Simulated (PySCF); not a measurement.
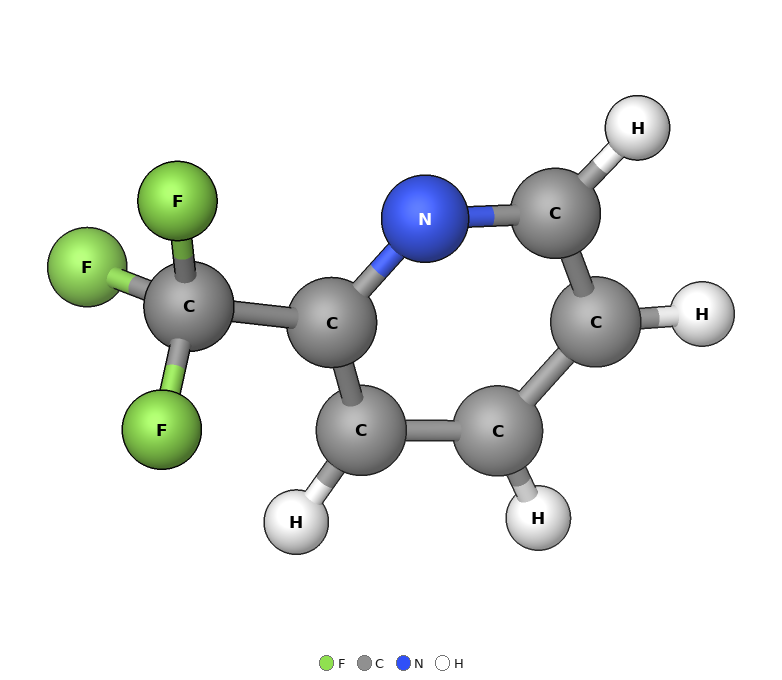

Geometry: a frame of a GFN2-xTB molecular-dynamics simulation, not a minimum. Level of theory: PBE0/pcSseg-1, gas phase (PySCF 2.14.0).

Computed properties:

The species is C₆H₄F₃N (`FC(F)(F)c1ccccn1`).
- dipole moment: 4.50 D
- HOMO energy (Kohn–Sham orbital): −7.88 eV
- LUMO energy (Kohn–Sham orbital): −1.26 eV
- HOMO–LUMO gap: 6.62 eV

Timing: the PBE0/pcSseg-1 NMR shielding run behind this (14 atoms in its input) needed 75 s of wall time on one thread (processor not recorded).
